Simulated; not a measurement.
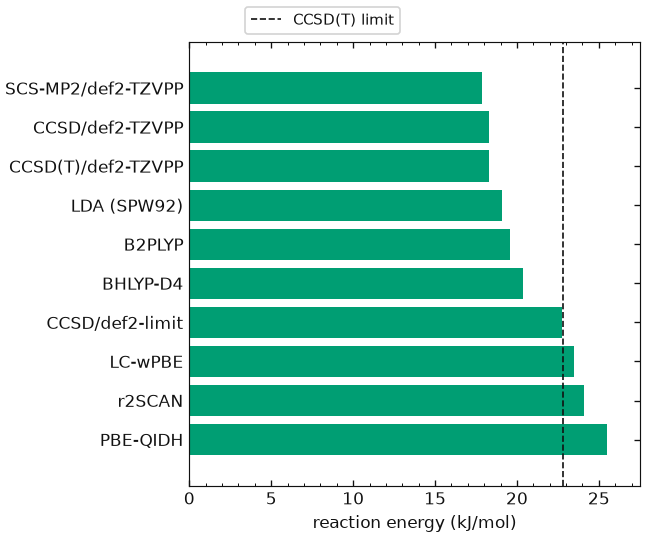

Electronic reaction energy of AlBrClF ([F][Al]([Cl])[Br]) + CH₄O (CO) → CH₃AlBrFO (C[O][Al]([F])[Br]) + HCl (Cl) (SMILES in brackets) at several levels (functionals in def2-TZVPP unless a basis is named), isolated molecules at PBE0-D4 triple-zeta geometries, minima by their frequencies, no zero-point or thermal terms. The line is frozen-core CCSD(T) at the basis limit (MP2 extrapolated from triple and quadruple zeta, plus CCSD(T) less MP2 in a smaller set). B2PLYP and PBE-QIDH hold a correlation term that converges slowly with the basis, so part of the distance to the limit is basis error. No dispersion term is added to B2PLYP, LC-wPBE, r2SCAN and PBE-QIDH. The distance of SCS-MP2/def2-TZVPP, CCSD/def2-TZVPP and CCSD(T)/def2-TZVPP to the limit includes basis error. The limit lies 4.5 kJ/mol from CCSD(T)/def2-TZVPP, so the line itself is uncertain by a part of that.

What do zero-point energy and temperature add?

Answer. Zero-point change −10.0 kJ/mol; at 298.15 K and 1 bar the CCSD(T) limit plus thermal terms gives an enthalpy of reaction of 15.5 and a free energy of 18.8 kJ/mol (harmonic PBE0-D4 modes, ideal gas).

Give the values.

Answer.
```tsv
level	kJ/mol	less CCSD(T) limit
SCS-MP2/def2-TZVPP	17.9	−4.9
CCSD/def2-TZVPP	18.3	−4.5
CCSD(T)/def2-TZVPP	18.3	−4.5
LDA (SPW92)	19.1	−3.7
B2PLYP	19.6	−3.2
BHLYP-D4	20.4	−2.4
CCSD/def2-limit	22.8	0.0
LC-wPBE	23.5	0.6
r2SCAN	24.1	1.3
PBE-QIDH	25.5	2.7
CCSD(T) limit	22.8	0.0
```

Note: no scalar relativity up to krypton; outer-core shells are correlated without core-valence functions, which makes the correlated values less sure; one conformer of each flexible molecule.
